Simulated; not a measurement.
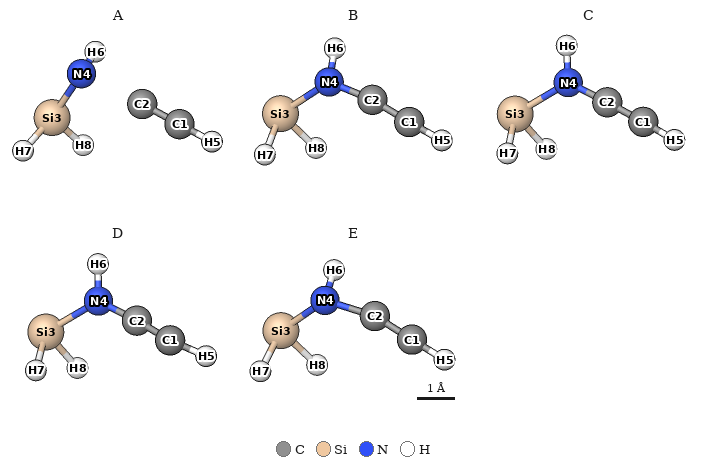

5 geometries from one relaxation of C2H4NSi (charge −1), in shuffled order. The picture is a ball-and-stick view, seen at a tilt.



These are results of RKS PBE-D4/def2-SVPD, not measurements. (force threshold 0.03 eV/Å; at most 250 steps)

Question: Order the frames from highest to lowest energy.

Answer: A, E, B, C, D. They are steps 0, 2, 5, 10, 21, at +3.045 eV, +0.813 eV, +0.151 eV, +0.017 eV relative to the last. N4 moves most after the best rigid fit: 0.63 Å. By element the largest moves are N 0.63 Å, H 0.42 Å, C 0.33 Å, Si 0.25 Å. Some distances before and after: C2–N4 1.906 → 1.320 Å, Si3–H7 1.420 → 1.556 Å, Si3–N4 1.812 → 1.911 Å, C2–Si3 2.892 → 2.929 Å. New bonds form: C2–N4 (1.91 → 1.32 Å). Bond angles that change, for instance: C2–C1–H5 179.3° → 148.9°, N4–Si3–H8 116.1° → 96.4°, Si3–N4–H6 98.3° → 115.6°. Over 19 accepted moves (21 points after the start) the energy falls by 3.045 eV. Largest force component: 3.2 eV/Å at the start, 0.019 eV/Å at the end. The line search rejected the trial steps at points 3, 17 of the run, counted from 0. The forces were under the threshold at step 11 (counted from 0), but the run went on from there. The run took 15 s on 2 threads of AMD EPYC 9B45, with other jobs on the host.
